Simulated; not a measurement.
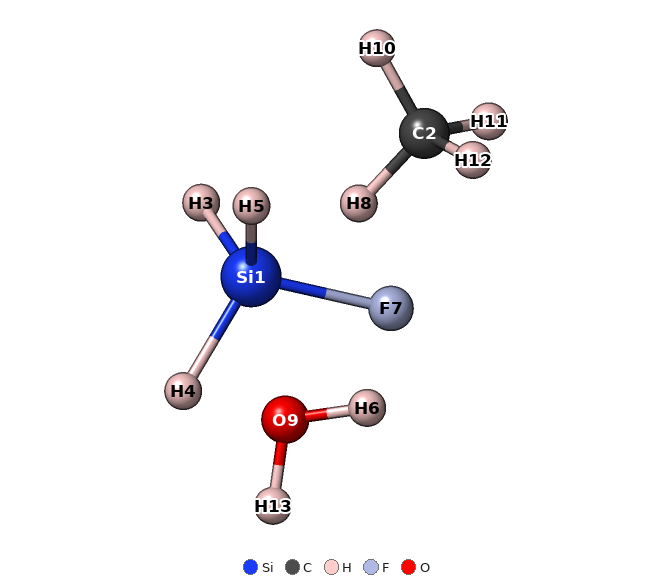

Sticks follow a distance rule. Harmonic vibrations computed with RKS PBE0-D4/def2-TZVP at a stationary point of the same level.

Minimum or transition state?

Answer. A minimum: no imaginary frequency, and the lowest mode lies at 32 cm⁻¹.

List the wavenumbers.

Answer. 33 modes: 32, 45, 59, 70, 73, 85, 102, 140, 155, 171, 216, 323, 719, 720, 854, 943, 968, 982, 1325, 1332, 1333, 1554, 1555, 1628, 2235, 2260, 2281, 3043, 3163, 3164, 3169, 3837, 3945 cm⁻¹.

The PBE0-D4/def2-TZVP vibrational analysis behind this (13 atoms in its input) took 75 s of wall time on 8 threads of Arm Neoverse V2. The host was shared with other jobs. The program was a development build.
